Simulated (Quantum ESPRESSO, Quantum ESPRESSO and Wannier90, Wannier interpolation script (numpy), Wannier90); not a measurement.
## honeycomb Sb sheet capped with H on both sides: intrinsic spin Hall effect

Aim: the intrinsic spin Hall conductivity of honeycomb Sb sheet capped with H on both sides and its change with filling.

Method: PBE, plane waves, spinors with spin–orbit coupling; Wannier interpolation, in Quantum ESPRESSO and Wannier90.

## 1. Set-up

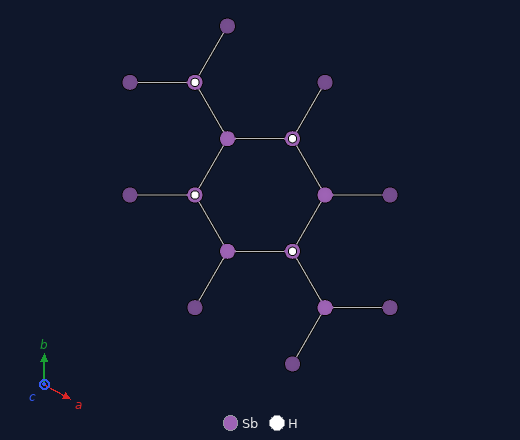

The cell as given, from above (antimony purple, hydrogen white). 2×2×1 cells are drawn. Some periodic images of atoms are drawn too.

The cell holds 4 atoms: 2 Sb and 2 H. Cell: a = 5.097 Å, b = 5.097 Å, c = 16.550 Å, α = 90.0°, β = 90.0°, γ = 120.0°. own sheet built from covalent radii, 13 A of vacuum; start for a relaxation. Vacuum lies along c.

 

## 2. Coarse relaxation

The built sheet is only a guess, so atoms and in-plane cell are relaxed first, cheaply: no spin–orbit coupling and a coarse mesh. The height of the cell is held.

relax.in reads:

```
&control
  calculation = 'vc-relax', prefix = 'w', outdir = './tmp', pseudo_dir = './pseudo', forc_conv_thr = 2e-03, etot_conv_thr = 1e-5, nstep = 45
/
&system
  ibrav = 0, nat = 4, ntyp = 2
  ecutwfc = 72
  occupations = 'smearing', smearing = 'fd', degauss = 0.003675
/
&electrons
  conv_thr = 1e-09, mixing_beta = 0.4, electron_maxstep = 100
/
&ions
/
&cell
  cell_dofree = '2Dxy', press_conv_thr = 2.0
/
CELL_PARAMETERS angstrom
 5.0965720000 0.0000000000 0.0000000000
 -2.5482860000 4.4137610000 0.0000000000
 0.0000000000 0.0000000000 16.5500000000
ATOMIC_SPECIES
 Sb 1.0 Sb.upf
 H 1.0 H.upf
ATOMIC_POSITIONS crystal
 Sb 0.3333333300 0.6666666700 0.5045317200
 Sb 0.6666666700 0.3333333300 0.4954682800
 H 0.3333333300 0.6666666700 0.6072507600
 H 0.6666666700 0.3333333300 0.3927492400
K_POINTS automatic
 4 4 1 0 0 0
```

Run with:

```console
$ OMP_NUM_THREADS=1 mpirun -n 4 pw.x -nk 4 -in relax.in > relax.out
```

Output:

```text
[excerpt: banner, timings and solver notes left out]
Program PWSCF v.7.5 starts
     bravais-lattice index     =            0
     lattice parameter (alat)  =       9.6311  a.u.
     unit-cell volume          =    2512.3583 (a.u.)^3
     number of atoms/cell      =            4
     number of atomic types    =            2
     number of electrons       =        32.00
     number of Kohn-Sham states=           20
[...]
Called by electrons:
     Called by c_bands:
     Called by *egterg:
     Called by h_psi:
                                        0.00s GPU  (     552 calls)
     General routines
     Parallel routines
=------------------------------------------------------------------------------=
   JOB DONE.
=------------------------------------------------------------------------------=
=------------------------------------------------------------------------------=
   JOB DONE.
=------------------------------------------------------------------------------=
[key lines of the parts left out:]
!    total energy              =    -366.07726222 Ry
the Fermi energy is    -1.3281 ev
convergence has been achieved in  12 iterations
```

Elapsed: 2.4 min, on 4 MPI ranks of Arm Neoverse V2, shared host.

Over 14 geometries the lattice constant goes from 5.097 to 5.199 Å and the thickness between the outer atoms from 3.55 to 3.36 Å; the total force ends at 0.0015 eV/Å.

## 3. Relaxation

A finer mesh and a tighter force limit finish the relaxation; a new start also renews the basis for the changed cell.

relax.in reads:

```
&control
  calculation = 'vc-relax', prefix = 'w', outdir = './tmp', pseudo_dir = './pseudo', forc_conv_thr = 4e-04, etot_conv_thr = 1e-5, nstep = 45
/
&system
  ibrav = 0, nat = 4, ntyp = 2
  ecutwfc = 72
  occupations = 'smearing', smearing = 'fd', degauss = 0.003675
/
&electrons
  conv_thr = 1e-09, mixing_beta = 0.4, electron_maxstep = 100
/
&ions
/
&cell
  cell_dofree = '2Dxy', press_conv_thr = 0.5
/
CELL_PARAMETERS angstrom
 5.1991413196 0.0000000000 0.0000000000
 -2.5995706598 4.5025884606 0.0000000000
 0.0000000000 0.0000000000 16.5500000000
ATOMIC_SPECIES
 Sb 1.0 Sb.upf
 H 1.0 H.upf
ATOMIC_POSITIONS crystal
 Sb 0.3333333333 0.6666666667 0.4972726558
 Sb 0.6666666667 0.3333333333 0.5027273442
 H 0.3333333333 0.6666666667 0.6015476268
 H 0.6666666667 0.3333333333 0.3984523732
K_POINTS automatic
 5 5 1 0 0 0
```

Output:

```text
[excerpt: banner, timings and solver notes left out]
[banner, memory and clock lines left out]
     bravais-lattice index     =            0
     lattice parameter (alat)  =       9.8250  a.u.
     unit-cell volume          =    2614.4990 (a.u.)^3
     number of atoms/cell      =            4
     number of atomic types    =            2
     number of electrons       =        32.00
     number of Kohn-Sham states=           20
[...]
total   stress  (Ry/bohr**3)                   (kbar)     P=       -0.56
   0.00000202   0.00000000  -0.00000000            0.30        0.00       -0.00
   0.00000000   0.00000202  -0.00000000            0.00        0.30       -0.00
   0.00000000   0.00000000  -0.00001539            0.00        0.00       -2.26
     XML data file, charge density, pseudopotentials, collected wavefunctions
                                        0.00s GPU  (     620 calls)
                                        0.00s GPU  (     620 calls)
[key lines of the parts left out:]
!    total energy              =    -366.08062665 Ry
the Fermi energy is    -1.3782 ev
convergence has been achieved in  12 iterations
```

It took 2.4 min on 4 MPI ranks; 9.6 min of CPU time.

Over 8 geometries the lattice constant goes from 5.199 to 5.221 Å and the thickness between the outer atoms from 3.36 to 3.37 Å; the total force ends at 0.0067 eV/Å.

## 4. Self-consistent run

Without spin–orbit coupling the spin Hall conductivity of a non-magnetic crystal vanishes, so the run uses two-component states. It also sets the energy scale for the windows of the Wannier step.

scf.in reads:

```
&control
  calculation = 'scf', prefix = 'w', outdir = './tmp', pseudo_dir = './pseudo'
/
&system
  ibrav = 0, nat = 4, ntyp = 2
  ecutwfc = 68
  occupations = 'smearing', smearing = 'fd', degauss = 0.003675
  nbnd = 43
  noncolin = .true., lspinorb = .true.
/
&electrons
  conv_thr = 1e-09, mixing_beta = 0.4, mixing_mode = 'plain', electron_maxstep = 100
/
CELL_PARAMETERS angstrom
 5.22112633 0.00000000 0.00000000
 -2.61056316 4.52162803 0.00000000
 0.00000000 0.00000000 16.55000000
ATOMIC_SPECIES
 Sb 1.0 Sb.upf
 H 1.0 H.upf
ATOMIC_POSITIONS crystal
 Sb 0.33333333 0.66666667 0.49749575
 Sb 0.66666667 0.33333333 0.50250425
 H 0.33333333 0.66666667 0.60176483
 H 0.66666667 0.33333333 0.39823517
K_POINTS automatic
 5 5 1 0 0 0
```

Run with:

```console
$ OMP_NUM_THREADS=1 mpirun -n 4 pw.x -nk 4 -in scf.in > scf.out
```

Output:

```text
[excerpt: banner, timings and solver notes left out]
[banner, memory and clock lines left out]
     bravais-lattice index     =            0
     lattice parameter (alat)  =       9.8665  a.u.
     unit-cell volume          =    2636.6570 (a.u.)^3
     number of atoms/cell      =            4
     number of atomic types    =            2
     number of electrons       =        32.00
     number of Kohn-Sham states=           43
     kinetic-energy cutoff     =      68.0000  Ry
     charge density cutoff     =     272.0000  Ry
     scf convergence threshold =      1.0E-09
     mixing beta               =       0.4000
     number of iterations used =            8  plain     mixing
     Exchange-correlation= PBE
                           (   1   4   3   4   0   0   0)
     Non magnetic calculation with spin-orbit
     celldm(1)=   9.866499  celldm(2)=   0.000000  celldm(3)=   0.000000
     celldm(4)=   0.000000  celldm(5)=   0.000000  celldm(6)=   0.000000
     crystal axes: (cart. coord. in units of alat)
               a(1) = (   1.000000   0.000000   0.000000 )
               a(2) = (  -0.500000   0.866025   0.000000 )
               a(3) = (   0.000000   0.000000   3.169814 )
     reciprocal axes: (cart. coord. in units 2 pi/alat)
               b(1) = (  1.000000  0.577350 -0.000000 )
               b(2) = (  0.000000  1.154701  0.000000 )
               b(3) = (  0.000000 -0.000000  0.315476 )
     PseudoPot. # 1 for Sb read from file:
     ./pseudo/Sb.upf
     Pseudo is Norm-conserving + core correction, Zval = 15.0
     Generated using ONCVPSP code by D. R. Hamann
     PseudoPot. # 2 for H  read from file:
     ./pseudo/H.upf
     Pseudo is Norm-conserving, Zval =  1.0
     Generated using ONCVPSP code by D. R. Hamann
     atomic species   valence    mass     pseudopotential
     Sb               15.00     1.00000     Sb( 1.00)
     H                 1.00     1.00000     H ( 1.00)
     12 Sym. Ops., with inversion, found
   Cartesian axes
     site n.     atom                  positions (alat units)
         1        Sb     tau(   1) = (  -0.0000000   0.5773503   1.5769691  )
         2        Sb     tau(   2) = (   0.5000000   0.2886751   1.5928451  )
         3        H      tau(   3) = (  -0.0000000   0.5773503   1.9074827  )
         4        H      tau(   4) = (   0.5000000   0.2886751   1.2623315  )
     number of k points=     5  Fermi-Dirac smearing, width (Ry)=  0.0037
                       cart. coord. in units 2pi/alat
[... cut ...]
   -31.5149 -31.5149 -31.4790 -31.4790 -31.4700 -31.4700 -31.4677 -31.4677
   -30.2951 -30.2951 -30.2563 -30.2563 -30.2405 -30.2405 -30.2250 -30.2250
   -30.2173 -30.2173 -30.2170 -30.2170 -12.9472 -12.9472  -9.2140  -9.2140
    -5.8200  -5.8200  -4.7657  -4.7657  -4.3399  -4.3399  -4.1109  -4.1109
    -0.8011  -0.8011  -0.4440  -0.4440   0.6845   0.6845   1.9710   1.9710
     2.4903   2.4903   2.8073
          k = 0.0000 0.2309 0.0000 ( 24913 PWs)   bands (ev):
   -31.5128 -31.5128 -31.4828 -31.4828 -31.4704 -31.4704 -31.4672 -31.4672
   -30.2956 -30.2956 -30.2606 -30.2606 -30.2358 -30.2358 -30.2325 -30.2325
   -30.2201 -30.2201 -30.2049 -30.2049 -12.7340 -12.7340  -9.7241  -9.7241
    -5.9760  -5.9760  -4.8557  -4.8557  -4.5167  -4.5167  -3.6415  -3.6415
    -0.5609  -0.5609   0.1582   0.1582   0.7753   0.7753   2.1511   2.1511
     2.6021   2.6021   2.7446
          k = 0.0000 0.4619 0.0000 ( 24994 PWs)   bands (ev):
   -31.5074 -31.5074 -31.4909 -31.4909 -31.4718 -31.4718 -31.4660 -31.4660
   -30.2935 -30.2935 -30.2717 -30.2717 -30.2376 -30.2376 -30.2323 -30.2323
   -30.2112 -30.2112 -30.2012 -30.2012 -12.1898 -12.1898 -10.6893 -10.6893
    -5.8553  -5.8553  -5.1949  -5.1949  -4.8666  -4.8666  -3.2316  -3.2316
     0.4212   0.4212   1.0921   1.0921   1.6368   1.6368   1.9515   1.9515
     2.8107   2.8107   3.5382
          k = 0.2000 0.3464 0.0000 ( 24957 PWs)   bands (ev):
   -31.5087 -31.5087 -31.4886 -31.4886 -31.4723 -31.4723 -31.4656 -31.4656
   -30.2940 -30.2940 -30.2694 -30.2694 -30.2379 -30.2379 -30.2304 -30.2304
   -30.2151 -30.2151 -30.2005 -30.2005 -12.3352 -12.3352 -10.4607 -10.4607
    -5.8879  -5.8879  -5.2483  -5.2483  -4.9021  -4.9021  -2.7311  -2.7311
    -0.5202  -0.5202   0.9509   0.9509   1.5880   1.5880   2.1495   2.1495
     2.5403   2.5403   3.2569
          k = 0.2000 0.5774 0.0000 ( 25019 PWs)   bands (ev):
   -31.5043 -31.5043 -31.4942 -31.4942 -31.4738 -31.4738 -31.4646 -31.4646
   -30.2901 -30.2901 -30.2783 -30.2783 -30.2387 -30.2387 -30.2297 -30.2297
   -30.2097 -30.2097 -30.2003 -30.2003 -11.8303 -11.8303 -11.1488 -11.1488
    -5.7065  -5.7065  -5.4823  -5.4823  -5.2172  -5.2172  -2.1708  -2.1708
    -0.2029  -0.2029   1.3595   1.3595   1.6024   1.6024   2.3268   2.3268
     2.9886   2.9886   3.2463
     the Fermi energy is    -1.4429 ev
!    total energy              =    -365.95396443 Ry
     estimated scf accuracy    <          1.4E-10 Ry
     smearing contrib. (-TS)   =      -0.00000002 Ry
     internal energy E=F+TS    =    -365.95396441 Ry
     The total energy is F=E-TS. E is the sum of the following terms:
     one-electron contribution =    -774.01587042 Ry
     hartree contribution      =     389.91036815 Ry
     xc contribution           =     -92.14875697 Ry
     ewald contribution        =     110.30029483 Ry
     convergence has been achieved in   9 iterations
     XML data file, charge density, pseudopotentials, collected wavefunctions
                                        0.00s GPU  (     112 calls)
                                        0.00s GPU  (     112 calls)
```

The job ended after 85 s (4 MPI ranks).

This step gave:

| Item | Value |
| --- | --- |
| Fermi energy | -1.443 eV |

The run, held to time reversal, converged; its Fermi energy lies at -1.44 eV on this program's zero.

## 5. Reference path

A path that lies mostly off the mesh serves as the test of the interpolation.

bands.in reads:

```
&control
  calculation = 'bands', prefix = 'w', outdir = './tmp', pseudo_dir = './pseudo', verbosity = 'low'
/
&system
  ibrav = 0, nat = 4, ntyp = 2
  ecutwfc = 68
  occupations = 'smearing', smearing = 'fd', degauss = 0.003675
  nbnd = 43
  noncolin = .true., lspinorb = .true.
/
&electrons
  conv_thr = 1e-09, mixing_beta = 0.4, mixing_mode = 'plain', electron_maxstep = 100, diago_full_acc = .true.
/
CELL_PARAMETERS angstrom
 5.22112633 0.00000000 0.00000000
 -2.61056316 4.52162803 0.00000000
 0.00000000 0.00000000 16.55000000
ATOMIC_SPECIES
 Sb 1.0 Sb.upf
 H 1.0 H.upf
ATOMIC_POSITIONS crystal
 Sb 0.33333333 0.66666667 0.49749575
 Sb 0.66666667 0.33333333 0.50250425
 H 0.33333333 0.66666667 0.60176483
 H 0.66666667 0.33333333 0.39823517
K_POINTS crystal_b
4
 0.00000000 0.00000000 0.00000000 10
 0.50000000 -0.00000000 0.00000000 10
 0.33333333 0.33333333 0.00000000 10
 0.00000000 0.00000000 0.00000000 10
```

Run with:

```console
$ OMP_NUM_THREADS=1 mpirun -n 4 pw.x -nk 4 -in bands.in > bands.out
```

Output:

```text
[excerpt: banner, timings and solver notes left out]
[banner, memory and clock lines left out]
     bravais-lattice index     =            0
     lattice parameter (alat)  =       9.8665  a.u.
     unit-cell volume          =    2636.6570 (a.u.)^3
     number of atoms/cell      =            4
     number of atomic types    =            2
     number of electrons       =        32.00
     number of Kohn-Sham states=           43
     kinetic-energy cutoff     =      68.0000  Ry
     charge density cutoff     =     272.0000  Ry
     Exchange-correlation= PBE
[...]
2.5106   2.5106   2.7874
          k = 0.0000 0.0000 0.0000 ( 24893 PWs)   bands (ev):
   -31.5149 -31.5149 -31.4791 -31.4791 -31.4701 -31.4701 -31.4677 -31.4677
   -30.2951 -30.2951 -30.2563 -30.2563 -30.2406 -30.2406 -30.2250 -30.2250
   -30.2174 -30.2174 -30.2170 -30.2170 -12.9473 -12.9473  -9.2141  -9.2141
    -5.8200  -5.8200  -4.7657  -4.7657  -4.3399  -4.3399  -4.1110  -4.1110
    -0.8011  -0.8011  -0.4440  -0.4440   0.6845   0.6845   1.9710   1.9710
     2.4903   2.4903   2.8073
     XML data file, pseudopotentials, collected wavefunctions
                                        0.00s GPU  (     486 calls)
                                        0.00s GPU  (     486 calls)
```

Run time: 5.7 min. Hardware: 4 MPI ranks.

## 6. Non-self-consistent run

This interface needs every point of a uniform mesh, without symmetry, and many empty states for the outer window.

nscf.in reads:

```
&control
  calculation = 'nscf', prefix = 'w', outdir = './tmp', pseudo_dir = './pseudo', verbosity = 'low'
/
&system
  ibrav = 0, nat = 4, ntyp = 2
  ecutwfc = 68
  occupations = 'smearing', smearing = 'fd', degauss = 0.003675
  nbnd = 88
  noncolin = .true., lspinorb = .true.
  nosym = .true., noinv = .true.
/
&electrons
  conv_thr = 1e-09, mixing_beta = 0.4, mixing_mode = 'plain', electron_maxstep = 100, diago_full_acc = .true.
/
CELL_PARAMETERS angstrom
 5.22112633 0.00000000 0.00000000
 -2.61056316 4.52162803 0.00000000
 0.00000000 0.00000000 16.55000000
ATOMIC_SPECIES
 Sb 1.0 Sb.upf
 H 1.0 H.upf
ATOMIC_POSITIONS crystal
 Sb 0.33333333 0.66666667 0.49749575
 Sb 0.66666667 0.33333333 0.50250425
 H 0.33333333 0.66666667 0.60176483
 H 0.66666667 0.33333333 0.39823517
K_POINTS crystal
9
 0.0000000000 0.0000000000 0.0000000000 0.11111111
 0.0000000000 0.3333333333 0.0000000000 0.11111111
 0.0000000000 0.6666666667 0.0000000000 0.11111111
 ... (the rest of the uniform mesh)
```

Run with:

```console
$ OMP_NUM_THREADS=1 mpirun -n 4 pw.x -nk 4 -in nscf.in > nscf.out
```

Output:

```text
[excerpt: banner, timings and solver notes left out]
[banner, memory and clock lines left out]
     bravais-lattice index     =            0
     lattice parameter (alat)  =       9.8665  a.u.
     unit-cell volume          =    2636.6570 (a.u.)^3
     number of atoms/cell      =            4
     number of atomic types    =            2
     number of electrons       =        32.00
     number of Kohn-Sham states=           88
     kinetic-energy cutoff     =      68.0000  Ry
     charge density cutoff     =     272.0000  Ry
[...]
4.3423   4.3423   4.7411   4.7411   4.7439   4.7439   5.2418   5.2418
     5.3153   5.3153   5.9289   5.9289   5.9395   5.9395   6.3678   6.3678
     6.3771   6.3771   7.3720   7.3720   7.3837   7.3837   7.3962   7.3962
     7.6038   7.6038   8.4662   8.4662   8.4907   8.4907   8.6065   8.6065
     8.7709   8.7709   8.8467   8.8467  10.2551  10.2551  10.2725  10.2725
     the Fermi energy is    -1.1222 ev
     (compare with:    -1.4429 eV, computed in scf)
     XML data file, pseudopotentials, collected wavefunctions
                                        0.00s GPU  (     275 calls)
                                        0.00s GPU  (     275 calls)
```

Run time: 7.8 min. Hardware: 4 MPI ranks; 31 min of CPU time.

## 7. The interface to Wannier90

Overlaps between neighbouring points give spreads and the position operator; the spin matrices serve the spin current.

pw2wan.in reads:

```
&inputpp
  outdir = './tmp', prefix = 'w', seedname = 'w'
  write_mmn = .true., write_amn = .true., write_spn = .true., spn_formatted = .true.
/
```

Run with:

```console
$ OMP_NUM_THREADS=1 mpirun -n 4 pw2wannier90.x -in pw2wan.in > pw2wannier90.out
```

Output:

```text
[excerpt: banner, timings and solver notes left out]
[banner, memory and clock lines left out]
     Reading nscf_save data
     ./tmp/w.save/
     IMPORTANT: XC functional enforced from input :
     Exchange-correlation= PBE
                           (   1   4   3   4   0   0   0)
     Any further DFT definition will be discarded
     Please, verify this is what you really want
     Reading collected, re-writing distributed wavefunctions
      Spin CASE ( non-collinear )
  Wannier mode is: standalone
  -----------------
  *** Reading nnkp
  -----------------
[...]
-0.000005    0.577353    1.576983  1  1  1    1.000000
[... cut ...]
  *** Compute  A projections
  Number of local k points =        9
  AMN calculated
  ---------------
  *** Compute  M
  ---------------
  Number of local k points =        9
  MMN calculated
  ------------------
  *** Compute  Spin
  ------------------
  Number of local k points =        9
  SPIN calculated
  *** Orbital terms are not computed
  *** SHC terms are not computed
  ----------------
  *** Write bands
  ----------------
  *** Plot info is not printed
  *** Parity info is not printed
  ------------
  *** Stop pp
  ------------
     Internal routines:
     Internal routines:
```

Wall time 31 s (4 MPI ranks); 2.1 min of CPU time.

(Part 1 of 3 ends here.)

[Logs and program files are shortened in this print: banners, set-up blocks, solver, clock and traceback lines can be left out without a mark of their own.]

[Logs are printed without paths, hosts, clocks, repeated set-up lines and the standing remarks that a program may print on its own settings, such as how far it seeks lower states.]

[Hosts, paths, dates, database ids (printed as entryN), source tags and the programs' standing remarks are cut or masked in the printed files.]

[Where a cell is said to come from a database of computed structures, the database is the Materials Project.]

[Lattice constants of own cells that a recipe calls measured were typed without a cited source.]
